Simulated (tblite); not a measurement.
**Run report: CH$_{6}$F$_{3}$PSi$_{2}$, geometry relaxation (part 1 of 2)**

CH$_{6}$F$_{3}$PSi$_{2}$, computed with GFN2-xTB geometry optimisation, gas phase (tblite 0.8.0).

It belongs to a series of runs on one base structure; here: H on Si replaced by CHF2.

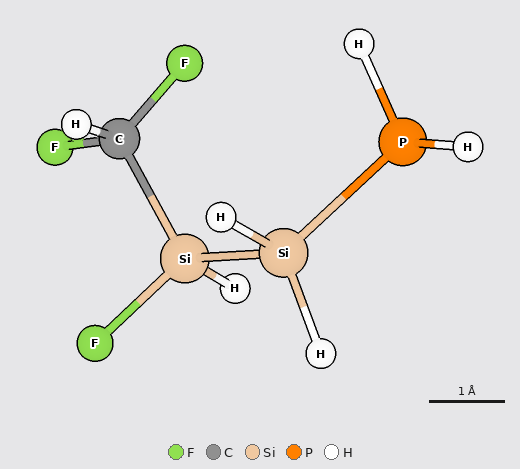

*The structure as given in the input (ball-and-stick view, seen at a tilt).*

**Results in brief**

```csv
quantity,value
outcome,converged
total energy,−691.7077 eV
hardware,"1 CPU thread, shared host"
wall time,0.81 s
peak memory,0.18 GiB
```

**Input file**
```
{"job": {"kind": "relax", "xc": "GFN2-xTB", "basis": "xTB"}, "charge": 0, "multiplicity": 1}
F      1.200600     1.623300     0.858600
C      1.836500     0.718200     0.055600
F      3.135300     0.534300     0.530100
Si     0.932300    -0.911400     0.003500
F      1.830100    -1.910700    -1.022900
Si    -1.114900    -0.714100    -0.834400
P     -2.407900     0.616000     0.358700
H      1.871800     1.071300    -0.992000
H      0.974000    -1.521000     1.341300
H     -0.952100    -0.032300    -2.132400
H     -1.658400    -2.068400    -0.976000
H     -1.896000     1.967100     0.274800
H     -3.755800     0.628200    -0.205100
```

The first line tells a small driver script what to run in tblite; the rest is the geometry in Å.

Run as:
```bash
OMP_NUM_THREADS=1 python <driver script> task.json out
```

**Output**
```
step      E/eV     max force
  0    -690.73046    2.727
  1    -691.00504    1.340
  2    -691.22710    1.476
  3    -691.35408    1.407
  4    -691.50596    0.633
  5    -691.52821    0.394
  6    -691.55476    0.367
  7    -691.56969    0.416
  8    -691.58677    0.310
  9    -691.59660    0.213
 10    -691.60347    0.200
 11    -691.61022    0.257
 12    -691.61780    0.258
 13    -691.62315    0.246
 14    -691.62677    0.187
 15    -691.62893    0.103
 16    -691.63006    0.102
 17    -691.63090    0.088
 18    -691.63176    0.110
 19    -691.63282    0.117
 20    -691.63390    0.102
 21    -691.63463    0.062
 22    -691.63508    0.053
 23    -691.63553    0.061
 24    -691.63614    0.092
 25    -691.63695    0.127
 26    -691.63796    0.134
 27    -691.63910    0.105
 28    -691.64025    0.095
 29    -691.64117    0.079
 30    -691.64177    0.054
 31    -691.64228    0.063
 32    -691.64301    0.087
 33    -691.64435    0.142
 34    -691.64661    0.188
 35    -691.64951    0.181
 36    -691.65243    0.130
 37    -691.65467    0.138
 38    -691.65625    0.142
 39    -691.65747    0.203
 40    -691.65931    0.112
 41    -691.66092    0.074
 42    -691.66193    0.083
 43    -691.66321    0.098
 44    -691.66498    0.112
 45    -691.66667    0.089
 46    -691.66737    0.069
 47    -691.66778    0.077
 48    -691.66846    0.080
 49    -691.66965    0.122
 50    -691.67086    0.121
 51    -691.67163    0.085
 52    -691.67219    0.053
 53    -691.67250    0.042
 54    -691.67280    0.056
 55    -691.67329    0.068
 56    -691.67409    0.080
 57    -691.67565    0.101
 58    -691.67749    0.098
 59    -691.67842    0.129
 60    -691.67923    0.086
 61    -691.68010    0.073
 62    -691.68157    0.095
 63    -691.68218    0.072
 64    -691.68335    0.088
 65    -691.68460    0.081
 66    -691.68584    0.138
 67    -691.68706    0.123
 68    -691.68803    0.086
 69    -691.68906    0.055
 70    -691.68998    0.083
 71    -691.69115    0.089
 72    -691.69213    0.065
 73    -691.69269    0.058
 74    -691.69298    0.063
 75    -691.69329    0.077
 76    -691.69377    0.109
 77    -691.69440    0.100
 78    -691.69492    0.103
 79    -691.69514    0.037
 80    -691.69534    0.038
 81    -691.69543    0.040
 82    -691.69567    0.040
 83    -691.69593    0.047
 84    -691.69640    0.063
 85    -691.69690    0.056
 86    -691.69735    0.059
 87    -691.69775    0.062
 88    -691.69818    0.085
 89    -691.69873    0.085
 90    -691.69913    0.176
 91    -691.70000    0.080
 92    -691.70073    0.045
 93    -691.70166    0.087
 94    -691.70212    0.059
 95    -691.70276    0.073
 96    -691.70320    0.057
 97    -691.70344    0.068
 98    -691.70371    0.030
 99    -691.70393    0.031
100    -691.70418    0.035
101    -691.70441    0.040
102    -691.70483    0.037
103    -691.70523    0.034
104    -691.70544    0.046
105    -691.70545    0.043
106    -691.70568    0.032
107    -691.70588    0.043
108    -691.70609    0.036
109    -691.70619    0.017
110    -691.70625    0.017
111    -691.70630    0.021
112    -691.70637    0.031
113    -691.70647    0.043
114    -691.70663    0.054
115    -691.70682    0.046
116    -691.70695    0.028
117    -691.70703    0.017
118    -691.70709    0.012
119    -691.70712    0.010
120    -691.70716    0.011
121    -691.70720    0.018
122    -691.70725    0.025
123    -691.70736    0.024
124    -691.70750    0.021
125    -691.70762    0.024
126    -691.70766    0.017
127    -691.70768    0.010
```

**Trajectory as extended XYZ (Å, eV, eV/Å), 17 of the 128 frames kept, from step=0 to step=127**
```
13
Properties=species:S:1:pos:R:3:forces:R:3 step=0 energy=-690.73046
F     1.2006    1.6233    0.8586    0.4680  -0.1620  -0.4300
C     1.8365    0.7182    0.0556    1.0370   0.1550   0.0180
F     3.1353    0.5343    0.5301   -0.9870   0.5930  -0.3710
Si    0.9323   -0.9114    0.0035    0.9540  -2.5270   0.3760
F     1.8301   -1.9107   -1.0229   -0.8030   1.1330   1.0920
Si   -1.1149   -0.7141   -0.8344   -1.0430   0.5710  -1.2640
P    -2.4079    0.6160    0.3587   -0.9040   0.3190   1.4140
H     1.8718    1.0713   -0.9920    0.4300   0.6390   0.4690
H     0.9740   -1.5210    1.3413    0.3110   0.0230  -0.2400
H    -0.9521   -0.0323   -2.1324   -0.0870  -0.2890  -0.3260
H    -1.6584   -2.0684   -0.9760   -0.2110   0.1900  -0.0270
H    -1.8960    1.9671    0.2748   -0.6330  -1.0370  -0.6230
H    -3.7558    0.6282   -0.2051    1.4690   0.3920  -0.0870
13
Properties=species:S:1:pos:R:3:forces:R:3 step=8 energy=-691.58677
F     1.2122    1.6053    0.8259    0.1440   0.0490  -0.0730
C     1.8685    0.7033    0.0311   -0.0500  -0.0840   0.0070
F     3.1301    0.5852    0.5219   -0.0940   0.1000   0.0410
Si    0.8998   -0.9717    0.0612    0.1170  -0.1580   0.2400
F     1.7999   -1.8648   -0.9429   -0.0790   0.0020   0.0700
Si   -1.1829   -0.6325   -0.8642    0.1290  -0.0600  -0.2090
P    -2.4411    0.5535    0.5502   -0.1690   0.1510  -0.0310
H     1.9502    1.1553   -0.9709    0.0590   0.0580   0.0970
H     1.0735   -1.5840    1.3849    0.1020   0.1030  -0.2360
H    -1.0151   -0.0696   -2.2251   -0.1550  -0.0400   0.0910
H    -1.7530   -1.9783   -1.0110   -0.1790   0.0830  -0.0470
H    -1.9905    1.8030    0.1603    0.1590  -0.0320   0.0690
H    -3.5560    0.6958   -0.2616    0.0170  -0.1720  -0.0200
13
Properties=species:S:1:pos:R:3:forces:R:3 step=16 energy=-691.63006
F     1.2298    1.6401    0.8129   -0.0180   0.0030  -0.0160
C     1.8745    0.7141    0.0397   -0.0070  -0.0020   0.0140
F     3.1265    0.6026    0.5543   -0.0140  -0.0150   0.0290
Si    0.9061   -0.9737    0.0823    0.0290   0.0060   0.0290
F     1.7798   -1.8865   -0.9241   -0.0120   0.0100  -0.0240
Si   -1.1812   -0.6400   -0.8672    0.0180  -0.0470  -0.0500
P    -2.4475    0.5468    0.5440   -0.0280   0.0150   0.0190
H     1.9801    1.1679   -0.9585    0.0260  -0.0370   0.0060
H     1.1558   -1.5889    1.3831    0.0120   0.0730  -0.0700
H    -1.0921   -0.0735   -2.2295    0.0060   0.0190   0.0480
H    -1.8591   -1.9288   -1.0411   -0.0370  -0.0460   0.0130
H    -1.9397    1.7792    0.1699   -0.0390  -0.0160   0.0070
H    -3.5375    0.6413   -0.3061    0.0640   0.0350  -0.0050
13
Properties=species:S:1:pos:R:3:forces:R:3 step=24 energy=-691.63614
F     1.2231    1.6500    0.7957   -0.0450   0.0000  -0.0250
C     1.8753    0.7135    0.0431    0.0100   0.0240  -0.0080
F     3.1146    0.5982    0.5872   -0.0060  -0.0310   0.0200
Si    0.9051   -0.9704    0.0704    0.0470  -0.0220   0.0700
F     1.7731   -1.8811   -0.9422    0.0010   0.0090  -0.0270
Si   -1.1895   -0.6628   -0.8633   -0.0130   0.0260  -0.0510
P    -2.4471    0.5375    0.5444   -0.0750   0.0500   0.0180
H     2.0060    1.1549   -0.9560    0.0360   0.0080  -0.0230
H     1.1834   -1.5595    1.3744   -0.0070   0.0020  -0.0230
H    -1.1004   -0.0616   -2.2101    0.0000  -0.0260   0.0150
H    -1.8901   -1.9418   -1.0378    0.0170  -0.0050   0.0050
H    -1.9416    1.7733    0.1808    0.0290  -0.0310   0.0190
H    -3.5163    0.6504   -0.3268    0.0060  -0.0040   0.0100
13
Properties=species:S:1:pos:R:3:forces:R:3 step=32 energy=-691.64301
F     1.1829    1.6604    0.7303    0.0200   0.0320  -0.0140
C     1.8783    0.7125    0.0315    0.0150   0.0120   0.0110
F     3.0783    0.5817    0.6566    0.0030   0.0560   0.0450
Si    0.9087   -0.9667    0.0597   -0.0190  -0.0500   0.0470
F     1.7615   -1.8543   -0.9862    0.0010  -0.0200   0.0090
Si   -1.2034   -0.6711   -0.8395   -0.0270   0.0230  -0.0790
P    -2.4816    0.5322    0.5538   -0.0010  -0.0030  -0.0480
H     2.0835    1.1434   -0.9588    0.0010  -0.0170  -0.0240
H     1.2175   -1.5397    1.3660   -0.0080  -0.0230  -0.0730
H    -1.1082   -0.0680   -2.1883   -0.0200  -0.0380   0.0520
H    -1.8940   -1.9562   -1.0235    0.0280   0.0200   0.0170
H    -1.9134    1.7491    0.2167   -0.0260  -0.0160   0.0260
H    -3.5145    0.6773   -0.3585    0.0330   0.0250   0.0320
13
Properties=species:S:1:pos:R:3:forces:R:3 step=40 energy=-691.65931
F     1.1237    1.7391    0.5233   -0.0190  -0.0150  -0.0500
C     1.8989    0.7237    0.0329   -0.0080  -0.0260   0.0050
F     2.9747    0.6487    0.8628   -0.0280   0.0170  -0.0530
Si    0.9106   -0.9556    0.0305    0.0110   0.0250  -0.0330
F     1.7243   -1.8306   -1.0613    0.0000   0.0560  -0.0030
Si   -1.2309   -0.6798   -0.8178   -0.0040   0.0100   0.0500
P    -2.5534    0.5022    0.5572    0.1030  -0.0400  -0.0200
H     2.2678    1.0565   -0.9496    0.0170  -0.0170   0.0550
H     1.2892   -1.5891    1.2818   -0.0250  -0.0440   0.0760
H    -1.1583   -0.1050   -2.1722   -0.0150   0.0190  -0.0490
H    -1.8714   -1.9923   -0.9659   -0.0190  -0.0230  -0.0020
H    -1.8803    1.6905    0.3469   -0.0090   0.0500   0.0440
H    -3.4994    0.7920   -0.4089   -0.0040  -0.0120  -0.0220
13
Properties=species:S:1:pos:R:3:forces:R:3 step=48 energy=-691.66846
F     1.0806    1.7702    0.3443    0.0330  -0.0210   0.0050
C     1.9053    0.7225    0.0325   -0.0080  -0.0150   0.0000
F     2.8807    0.7130    0.9810   -0.0690   0.0250   0.0330
Si    0.9119   -0.9554    0.0238    0.0260   0.0380  -0.0630
F     1.7101   -1.7757   -1.1205    0.0330  -0.0120   0.0010
Si   -1.2357   -0.6899   -0.8155   -0.0220   0.0460   0.0580
P    -2.5672    0.4841    0.5565    0.0470  -0.0220   0.0280
H     2.3978    0.9844   -0.9152   -0.0390  -0.0330  -0.0270
H     1.3059   -1.6362    1.2493   -0.0210   0.0080   0.0110
H    -1.2015   -0.1287   -2.1782    0.0190  -0.0080  -0.0150
H    -1.8636   -2.0151   -0.9259   -0.0100   0.0140  -0.0120
H    -1.8710    1.6747    0.4619    0.0250  -0.0090  -0.0060
H    -3.4578    0.8525   -0.4343   -0.0140  -0.0110  -0.0130
13
Properties=species:S:1:pos:R:3:forces:R:3 step=56 energy=-691.67409
F     1.0520    1.7859    0.1923   -0.0050  -0.0110  -0.0530
C     1.8970    0.7219    0.0301   -0.0010  -0.0380   0.0010
F     2.7638    0.7815    1.0757   -0.0030  -0.0110   0.0110
Si    0.9159   -0.9602   -0.0008    0.0150   0.0420  -0.0280
F     1.7357   -1.7417   -1.1571    0.0160  -0.0330   0.0120
Si   -1.2345   -0.6855   -0.8141   -0.0440   0.0180   0.0540
P    -2.5555    0.4759    0.5774   -0.0120  -0.0370  -0.0460
H     2.4822    0.9099   -0.8832   -0.0310   0.0430   0.0450
H     1.2888   -1.6650    1.2166    0.0170   0.0050   0.0090
H    -1.2207   -0.1503   -2.1862    0.0200   0.0270  -0.0160
H    -1.8700   -2.0075   -0.9034   -0.0170  -0.0200  -0.0150
H    -1.8410    1.6585    0.5433    0.0200   0.0020  -0.0480
H    -3.4180    0.8771   -0.4309    0.0240   0.0150   0.0750
13
Properties=species:S:1:pos:R:3:forces:R:3 step=64 energy=-691.68335
F     1.0031    1.7788    0.0050   -0.0040  -0.0290   0.0610
C     1.8750    0.7219    0.0187   -0.0210   0.0100  -0.0120
F     2.5986    0.8447    1.1645   -0.0480   0.0530  -0.0520
Si    0.9204   -0.9754   -0.0342    0.0080  -0.0030  -0.0140
F     1.7958   -1.7515   -1.1538   -0.0320  -0.0230  -0.0250
Si   -1.2399   -0.6974   -0.8268   -0.0180   0.0200   0.0310
P    -2.5030    0.4677    0.6127   -0.0060  -0.0210  -0.0140
H     2.5635    0.8890   -0.8226    0.0360  -0.0520   0.0410
H     1.2760   -1.6809    1.1876    0.0270   0.0210   0.0290
H    -1.2126   -0.1320   -2.1866   -0.0180   0.0000  -0.0170
H    -1.9183   -1.9991   -0.9137    0.0340  -0.0070  -0.0410
H    -1.7639    1.6327    0.5596    0.0110   0.0310  -0.0270
H    -3.3990    0.9021   -0.3505    0.0300   0.0000   0.0400
```

Hardware: one thread of Arm Neoverse V2. The machine was shared with other jobs.
